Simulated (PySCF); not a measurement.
## Geometry relaxation of IF

System: IF (Iodine Monofluoride).
Method: PBE0-D3(BJ)/def2-SVP geometry optimisation, gas phase (PySCF 2.14.0).

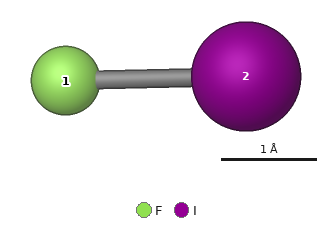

*The input geometry (ball-and-stick view, seen at a tilt; atoms are numbered from 1 in the order of the input).*

Bond lengths as drawn: F–I 1.98 Å.

Results in brief:

| quantity | value |
| --- | --- |
| outcome | converged |
| total energy | −397.329050 hartree |
| dipole moment | 2.25 D |
| point group | Cinfv |
| hardware | 1 CPU thread, shared host |
| wall time | 5.2 s |
| peak memory | 0.25 GiB |

The input:
```
{"job": {"xc": "PBE0", "basis": "def2-SVP", "d3": "d3bj", "grid": 1, "maxiter": 30, "shake": 0.01, "kind": "geom"}, "charge": 0, "multiplicity": 1}
F      0.997870    -0.028480     0.001370
I     -0.980380    -0.000340    -0.013500
```

The first line tells a small driver script what to run in PySCF; the rest is the geometry in Å.

Run as:
```bash
OMP_NUM_THREADS=1 python <driver script> task.json out
```

What the program printed:
```
step   0  E = -397.32845775  max force = 0.016073
step   1  E = -397.32893156  max force = 0.007924
step   2  E = -397.32904838  max force = 0.000740
step   3  E = -397.32904975  max force = 0.000031
optimisation converged
```

Trajectory as extended XYZ (Å, eV, eV/Å), 4 frames, from step=0 to step=3:
```
2
Properties=species:S:1:pos:R:3:forces:R:3 step=0 energy=-10811.85804
F     0.9979   -0.0285    0.0014   -0.8265   0.0119  -0.0063
I    -0.9804   -0.0003   -0.0135    0.8265  -0.0119   0.0063
2
Properties=species:S:1:pos:R:3:forces:R:3 step=1 energy=-10811.87093
F     0.9711   -0.0280    0.0011    0.4074  -0.0043   0.0022
I    -0.9537   -0.0008   -0.0132   -0.4074   0.0043  -0.0022
2
Properties=species:S:1:pos:R:3:forces:R:3 step=2 energy=-10811.87411
F     0.9800   -0.0277    0.0009   -0.0381   0.0016  -0.0009
I    -0.9625   -0.0011   -0.0131    0.0381  -0.0016   0.0009
2
Properties=species:S:1:pos:R:3:forces:R:3 step=3 energy=-10811.87415
F     0.9792   -0.0273    0.0007   -0.0016   0.0011  -0.0006
I    -0.9617   -0.0015   -0.0128    0.0016  -0.0011   0.0006
```

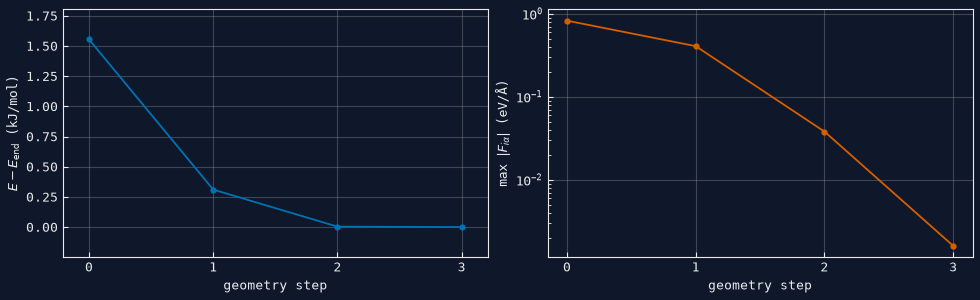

*Progress of the relaxation, step by step (steps are counted from 0).*

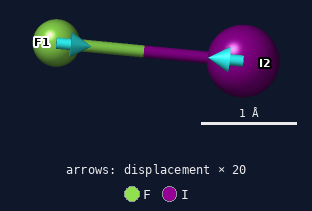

*The starting structure with the displacements as teal arrows, magnified 20 times (ball-and-stick view, seen at a tilt). The two geometries are laid on each other by the best rigid fit.*

After 3 geometry steps the energy has fallen by 1.55 kJ/mol. Largest force component: 0.83 eV/Å at the start, 0.0016 eV/Å at the end. The largest moves after the best rigid fit, 0.019 Å, are those of F1 and I2. By element the largest moves are F 0.019 Å, I 0.019 Å. Among the contacts that change: F1–I2 1.979 → 1.941 Å. (Atoms are counted from 1 in the order of the input.)

Hardware: one thread of Arm Neoverse N1. The machine was shared with other jobs.
